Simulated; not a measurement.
# PtSe₂: electron bands

Two layers of PtSe₂, with a = 3.722 Å in the plane. These bands were calculated with the PBE functional (a plane-wave cutoff of 420 eV and 6 × 6 × 1 k-points). Dots are the computed points. Zero is the top of the valence band.

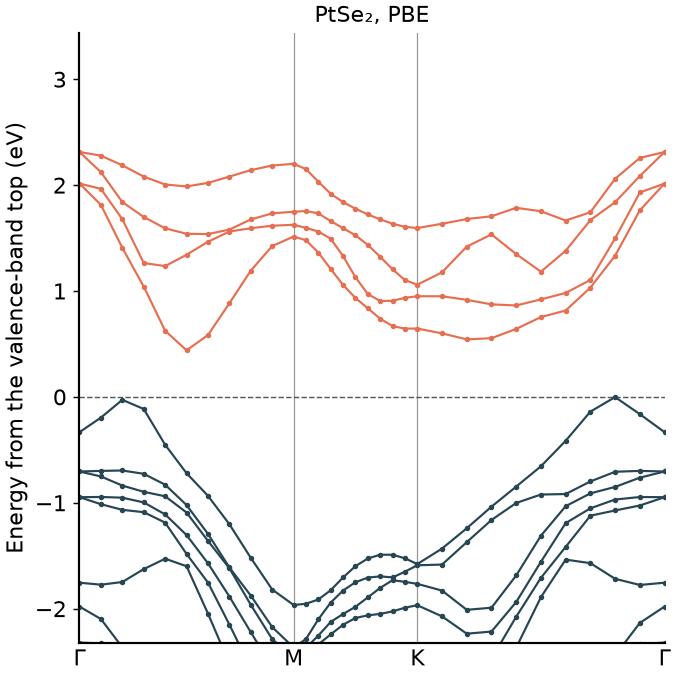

**Where on the path does the valence band peak?** Between Γ and K (about 20 % of the way from Γ).

**Where is the bottom of the conduction band?** Between Γ and M (about 50 % of the way from Γ).

**Is the gap on this path direct, and how large is it?** Indirect, 0.44 eV; the smallest vertical gap is 1.08 eV.

Spin–orbit coupling is left out.

Cost of the run (SCF and bands, PBE, PtSe2, 6 atoms, k-mesh 6×6×1, cutoff 420 eV): 7.3 s of wall time on 8 threads of Arm Neoverse V2, shared host.
